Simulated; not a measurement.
# Band-structure calculation, with input and output: ThGa2 (part 2 of 2)

The same run, continued: ThGa2 (slab, 12 atoms in the cell); DFT PBEsol, scalar-relativistic, plane waves, PAW, no spin polarisation; cutoff 420 eV, 9×6×1 k-mesh, Gaussian smearing of 0.1 eV. It belongs to a series of runs on one base structure; here: bands of the relaxed slab.

Geometry of the input (Å; fractional positions):
```
4.2181  0.0000  0.0000
-2.1091  5.5630  0.0000
0.0000  0.0000  24.1835
Ga 0.4037  0.8077  0.3110
Th 0.7183  0.4368  0.3337
Ga 0.0029  0.0058  0.3416
Ga 0.1407  0.2814  0.4235
Th 0.4305  0.8611  0.4430
Ga 0.7186  0.4371  0.4613
Ga 0.8594  0.7189  0.5387
Th 0.1475  0.2949  0.5570
Ga 0.4373  0.8746  0.5765
Ga 0.5751  0.1501  0.6584
Th 0.8596  0.7192  0.6663
Ga 0.1742  0.3483  0.6890
```

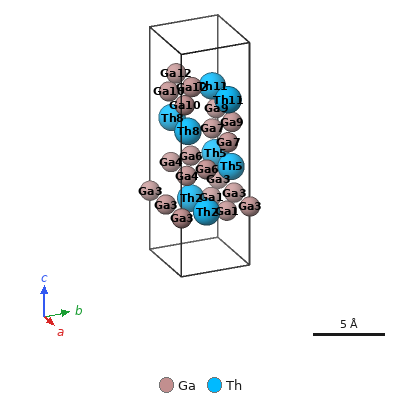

*The structure (spheres-only view of the 2 × 1 repeat of the cell, with the vacuum cut short, seen slightly off an axis; atoms are numbered from 1 in the order of the input).*

### Output, continued
```
  k-point 1: bands = ["-35.9549", "-35.9549", "-35.6982", "-35.6858", "-14.0322", "-14.0027", "-13.9334", "-13.9093", "-13.7727", "-13.6484", "-13.6468", "-13.6195", "-13.5930", "-13.4227", "-13.4194", "-13.3684", "-10.8580", "-10.8574", "-10.7726", "-10.7246", "-10.7192", "-10.6913", "-10.6553", "-10.6529", "-10.6352", "-10.6315", "-10.5783", "-10.5637", "-10.5559", "-10.5446", "-10.4927", "-10.4883", "-10.4497", "-10.4424", "-10.4400", "-10.4174", "-10.4073", "-10.3915", "-10.3763", "-10.3687", "-10.3656", "-10.3630", "-10.3301", "-10.3267", "-10.3207", "-10.3028", "-10.2615", "-10.2574", "-10.2111", "-10.2103", "-10.2069", "-10.2064", "-10.1849", "-10.1813", "-10.1351", "-10.1338", "-5.3328", "-4.5254", "-3.8127", "-3.5588", "-1.2271", "-0.1275", "0.9219", "0.9375", "1.6363", "1.8291", "2.1367", "2.2714", "2.7436", "2.8035", "2.8917", "2.9087", "2.9953", "3.3192", "3.5160", "3.6657", "4.0770", "4.4895", "4.7508", "4.9835", "5.0808", "5.1309", "5.2779", "5.4101", "5.4470", "5.4907", "5.5041", "5.6099", "5.6761", "5.6935", "5.7248", "5.7590", "5.7742", "5.7883", "5.9143", "5.9911", "6.0483", "6.0758", "6.0806", "6.0841", "6.1216", "6.2843", "6.3260", "6.3448", "6.4346", "6.5487", "6.6242", "6.8153", "6.9889", "7.1294", "7.1307", "7.3940", "7.5009", "7.6146", "7.8222", "7.9554", "7.9770", "8.2273", "8.3106", "8.4952", "8.5851", "8.6369", "8.7527", "8.9797", "9.1369", "9.3788"]
  k-point 2: bands = ["-35.9547", "-35.9547", "-35.6959", "-35.6882", "-14.0841", "-14.0309", "-13.9684", "-13.9268", "-13.7751", "-13.6467", "-13.6456", "-13.6266", "-13.5701", "-13.4195", "-13.4031", "-13.3551", "-10.8655", "-10.8548", "-10.7707", "-10.7296", "-10.7095", "-10.6913", "-10.6629", "-10.6559", "-10.6447", "-10.6351", "-10.5759", "-10.5583", "-10.5533", "-10.5216", "-10.4882", "-10.4849", "-10.4627", "-10.4517", "-10.4490", "-10.4312", "-10.4087", "-10.3968", "-10.3778", "-10.3717", "-10.3692", "-10.3602", "-10.3331", "-10.3254", "-10.3196", "-10.2998", "-10.2530", "-10.2520", "-10.2079", "-10.2072", "-10.2025", "-10.2019", "-10.1834", "-10.1799", "-10.1461", "-10.1445", "-4.8164", "-4.1203", "-3.7127", "-3.2400", "-1.8262", "-0.6083", "0.1097", "0.8405", "1.6422", "2.0278", "2.5578", "2.5784", "2.6853", "2.8445", "2.9701", "3.0238", "3.2254", "3.2526", "3.5138", "3.8847", "4.4349", "4.5078", "4.7049", "4.7389", "4.8012", "4.9173", "5.1207", "5.1647", "5.3387", "5.3677", "5.5528", "5.5582", "5.6341", "5.6675", "5.6771", "5.7145", "5.7581", "5.7819", "5.9218", "5.9756", "6.0476", "6.0610", "6.0683", "6.0981", "6.1435", "6.2744", "6.3162", "6.3456", "6.3734", "6.4386", "6.5856", "6.6415", "6.6633", "6.9099", "7.0105", "7.3665", "7.3803", "7.5109", "7.6900", "7.7972", "7.8371", "8.0160", "8.1209", "8.1244", "8.2814", "8.4827", "8.5165", "8.7732", "8.9145", "9.1390"]
  k-point 27: bands = ["-35.9459", "-35.9459", "-35.6868", "-35.6800", "-13.9977", "-13.9871", "-13.9769", "-13.9593", "-13.8975", "-13.8770", "-13.7298", "-13.7059", "-13.6772", "-13.5636", "-13.5025", "-13.4835", "-10.9047", "-10.8901", "-10.8345", "-10.8079", "-10.7288", "-10.6667", "-10.6629", "-10.6500", "-10.6187", "-10.6095", "-10.5940", "-10.5907", "-10.5555", "-10.5458", "-10.5358", "-10.4568", "-10.4453", "-10.4415", "-10.4123", "-10.4084", "-10.3774", "-10.3724", "-10.3660", "-10.3565", "-10.3515", "-10.3229", "-10.2996", "-10.2950", "-10.2872", "-10.2756", "-10.2751", "-10.2513", "-10.2235", "-10.2164", "-10.2143", "-10.2123", "-10.1310", "-10.1303", "-10.0966", "-10.0953", "-3.6691", "-3.3985", "-3.2613", "-2.3393", "-2.1482", "-1.8910", "-1.5727", "-1.2104", "1.3308", "1.8132", "1.8912", "2.3576", "2.6060", "2.7030", "2.8423", "2.9689", "3.2525", "3.2765", "3.3239", "3.7331", "4.2108", "4.4881", "4.7164", "4.7509", "5.0708", "5.4228", "5.4728", "5.4968", "5.5748", "5.5904", "5.6983", "5.7196", "5.7458", "5.8435", "5.8577", "5.9093", "5.9417", "5.9769", "6.0129", "6.0283", "6.0430", "6.1407", "6.1624", "6.2163", "6.2584", "6.2877", "6.3233", "6.3566", "6.3710", "6.3955", "6.4463", "6.9382", "7.2123", "7.5032", "7.6605", "7.8448", "7.9474", "8.1265", "8.2516", "8.4290", "8.4873", "8.5947", "8.7114", "8.7417", "8.9771", "9.1067", "9.1960", "9.4765", "9.9082", "9.9892"]
--- Löwdin populations: 12 sites ---
  site symbol       q [e]
     0     Ga     13.2190
     1     Th     11.4573
     2     Ga     13.2729
     3     Ga     13.1981
     4     Th     11.5192
     5     Ga     13.2118
     6     Ga     13.2118
     7     Th     11.5192
     8     Ga     13.1981
     9     Ga     13.2729
    10     Th     11.4573
    11     Ga     13.2190
  spilling = 0.001600 (of n_electrons = 152.000000)
--- Occupation matrices: 4 shells (Löwdin-built; ε = 2.00e-2, provisional) ---
  Th1 f_5F: site group C1 (1)
  Th1 f_5F -      Tr n = 0.2137  λ = 0.017 0.018 0.025 0.026 0.037 0.039 0.051  [7× z3 0.14 A(1.00)]
  Th4 f_5F: site group C1 (1)
  Th4 f_5F -      Tr n = 0.2024  λ = 0.014 0.026 0.026 0.026 0.032 0.040 0.040  [7× z3 0.14 A(1.00)]
  Th7 f_5F: site group C1 (1)
  Th7 f_5F -      Tr n = 0.2024  λ = 0.014 0.026 0.026 0.026 0.032 0.040 0.040  [7× z3 0.14 A(1.00)]
  Th10 f_5F: site group C1 (1)
  Th10 f_5F -      Tr n = 0.2137  λ = 0.017 0.018 0.025 0.026 0.037 0.039 0.051  [7× z3 0.14 A(1.00)]
  Tr n, λ and their labels are of the run-group-symmetrised matrices; stabiliser: 4 of 4 elements of G0×{1,Θ} (closed), max defect 1.1e-7 at τ = 4.2e-3
```

### File populations.tsv
```
# site	symbol	l	j	q
# orbitals = lowdin
# n_electrons = 152.000000
# spilling = 0.001600
# projection_atom_Th: [Xe 4f14 5d10] 5f0 6s2 6p6 6d2 7s2
0	Ga	0_4S	-	1.211661
0	Ga	1_4P	-	2.028915
0	Ga	2_3D	-	9.978470
1	Th	0_6S	-	1.880291
1	Th	0_7S	-	0.441022
1	Th	1_6P	-	5.913484
1	Th	2_6D	-	2.795140
1	Th	3_5F	-	0.427321
2	Ga	0_4S	-	1.057230
2	Ga	1_4P	-	2.240522
2	Ga	2_3D	-	9.975186
3	Ga	0_4S	-	1.008452
3	Ga	1_4P	-	2.217663
3	Ga	2_3D	-	9.972023
4	Th	0_6S	-	1.879598
4	Th	0_7S	-	0.401498
4	Th	1_6P	-	5.937227
4	Th	2_6D	-	2.895994
4	Th	3_5F	-	0.404858
5	Ga	0_4S	-	0.989040
5	Ga	1_4P	-	2.252088
5	Ga	2_3D	-	9.970684
6	Ga	0_4S	-	0.989040
6	Ga	1_4P	-	2.252088
6	Ga	2_3D	-	9.970684
7	Th	0_6S	-	1.879598
7	Th	0_7S	-	0.401498
7	Th	1_6P	-	5.937227
7	Th	2_6D	-	2.895994
7	Th	3_5F	-	0.404858
8	Ga	0_4S	-	1.008452
8	Ga	1_4P	-	2.217663
8	Ga	2_3D	-	9.972023
9	Ga	0_4S	-	1.057229
9	Ga	1_4P	-	2.240522
9	Ga	2_3D	-	9.975186
10	Th	0_6S	-	1.880291
10	Th	0_7S	-	0.441022
10	Th	1_6P	-	5.913484
10	Th	2_6D	-	2.795139
10	Th	3_5F	-	0.427321
11	Ga	0_4S	-	1.211661
11	Ga	1_4P	-	2.028916
11	Ga	2_3D	-	9.978470
```

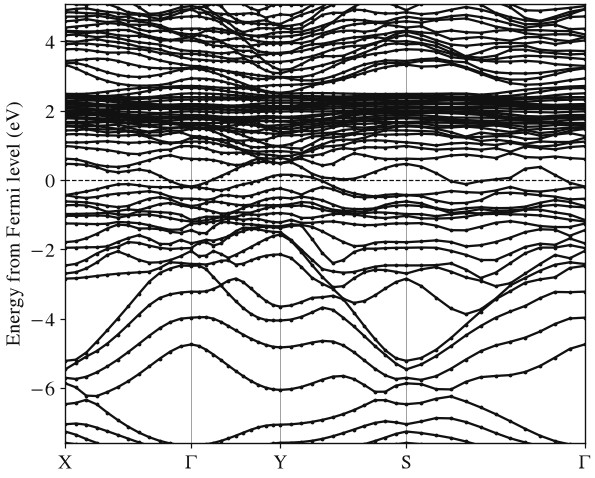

*Band structure along X–Γ–Y–S–Γ, with energies from the Fermi level.*

Bands cross the Fermi level: a metal at this level of theory.

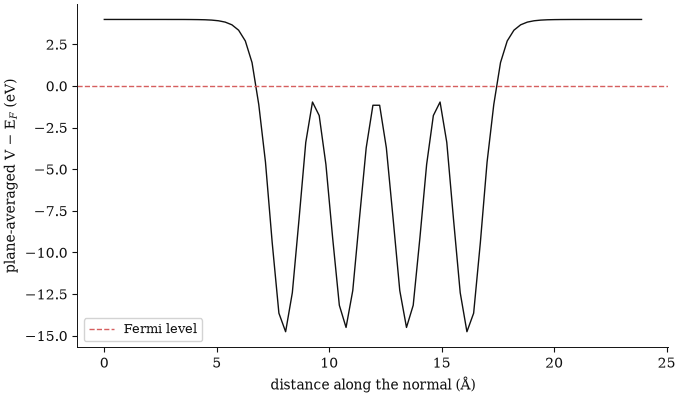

*Plane average of the electrostatic potential energy of an electron across the cell, from the Fermi level.*

The vacuum level lies 4.00 eV above the Fermi level.

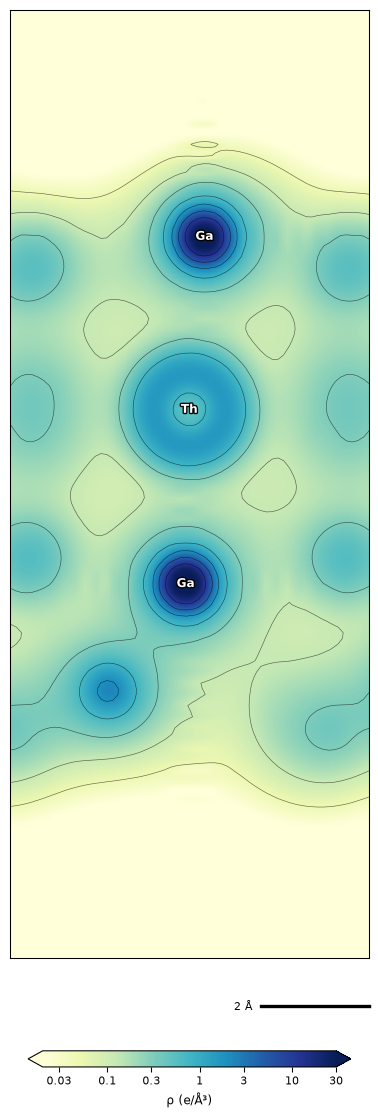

*Valence electron density on the (100) plane of the calculation cell, a cut from vacuum to vacuum.*

Atoms in the plane: Ga and Th. Th–Ga (3.21 Å): the density is about 0.18 e/Å³ at the midpoint. Th–Ga (3.23 Å): the density is about 0.16 e/Å³ at the midpoint. The density dies away to nearly zero in the vacuum. The fields are those of the smooth PAW valence density.

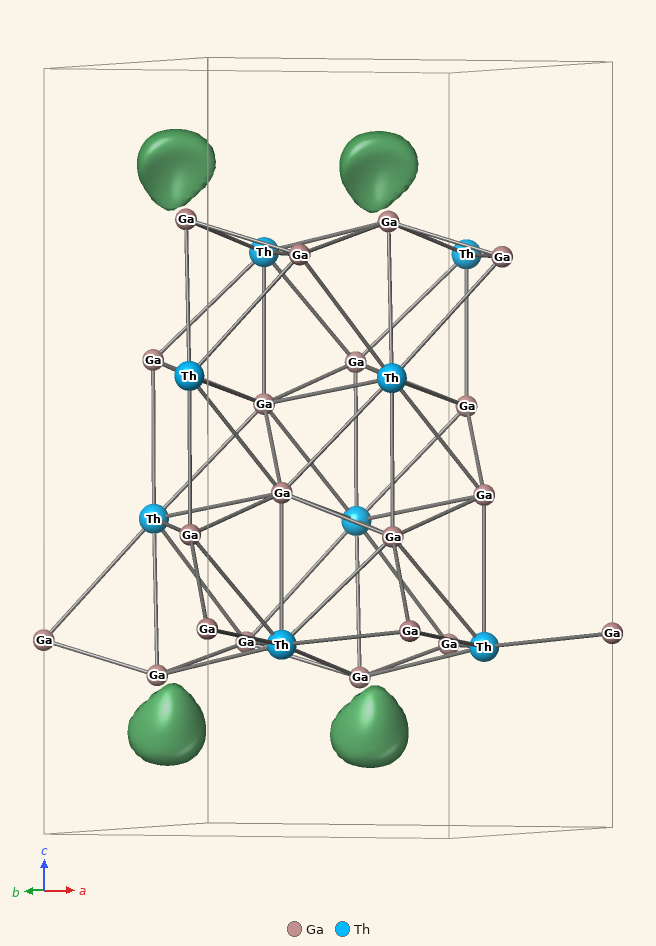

*Isosurface of the electron localisation function at 0.7 (green), seen at an oblique angle. Only the valence region is drawn (cores and ρ < 0.01 e/Å³ removed). Sticks mark near contacts.*

Counts are for one cell; the picture repeats the cell along the surface. Profiles from the grid: Ga–Ga (2.44 Å): the ELF is about 0.50 at the midpoint (no shared electron pair). Th–Ga (3.00 Å): the ELF is about 0.25 at the midpoint; no localised pair between them.

Timing: the PBEsol single point behind this (12 atoms in its input) took 7.5 min of wall time on 2 threads of Arm Neoverse V2, with a peak memory of 2.8 GiB. Launch command: `dft run input.yaml --threads 2 --pin off --max-ram 5632MiB --backend cpu --events-out ev --progress --plain --runs-dir out`. The host was shared, so the time is rough. The program was a development build.
